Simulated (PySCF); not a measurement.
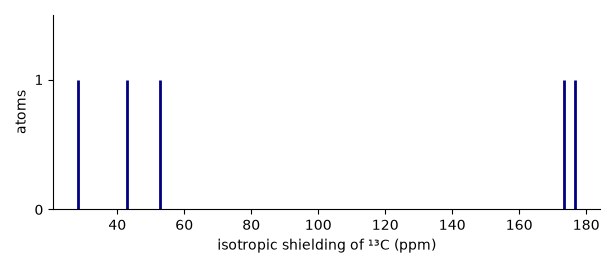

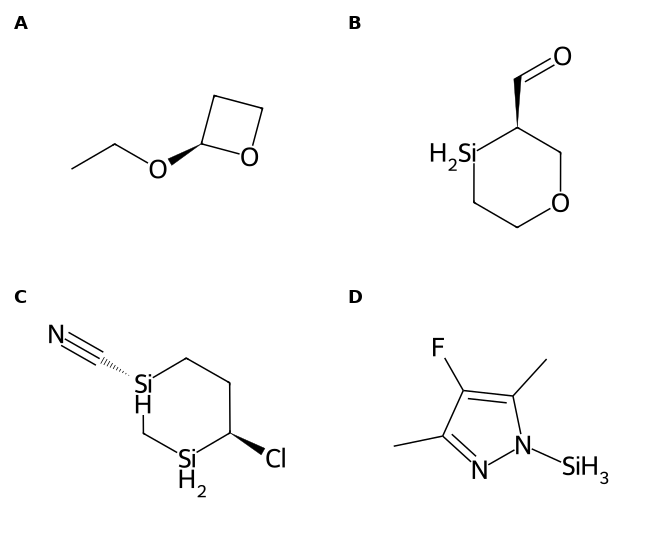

The sticks are computed shieldings of one of the molecules, for one fixed geometry (GFN2-xTB) with near-equal lines merged to their mean. Low shielding means a high chemical shift. Method: GIAO PBE0/pcSseg-1 NMR shielding, non-relativistic, gas phase (PySCF 2.14.0).

Match the spectrum to a structure.

Answer. D, `Cc1nn([SiH3])c(C)c1F`. Its 5 C atoms give lines at 28.3, 43.0, 52.7, 173.4, 176.7 ppm.

The geometry is semi-empirical. Around Si such bond lengths and angles can be off by a tenth of an ångström or more and by several degrees, and values that hang on the shape move with them.

Cost: 4 timed runs behind this (PBE0/pcSseg-1 NMR shielding; inputs of 17 to 19 atoms) took 38 s to 1.9 min of wall time each, on one thread of Arm Neoverse N1. The hosts were shared, so the times are rough.
